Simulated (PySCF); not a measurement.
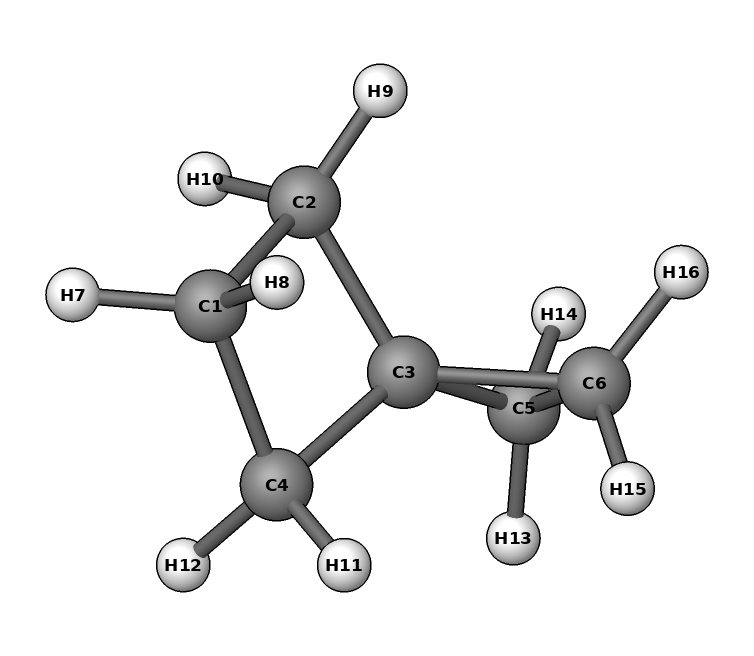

The questions are on isotropic NMR shieldings of the C atoms. Geometry: a frame of a GFN2-xTB molecular-dynamics simulation, not a minimum. Level of theory: GIAO PBE0/pcSseg-1 NMR shielding, non-relativistic, gas phase (PySCF 2.14.0).

List the isotropic NMR shieldings of the C atoms.

| atom | σ (ppm) |
| --- | --- |
| C1 | 170.3 |
| C2 | 151.9 |
| C3 | 163.5 |
| C4 | 152.5 |
| C5 | 172.9 |
| C6 | 166.1 |

Timing: the PBE0/pcSseg-1 NMR shielding run behind this (16 atoms in its input) took 25 s on one thread of Arm Neoverse N1, with a peak memory of 0.74 GiB. The host was shared, so the time is rough.
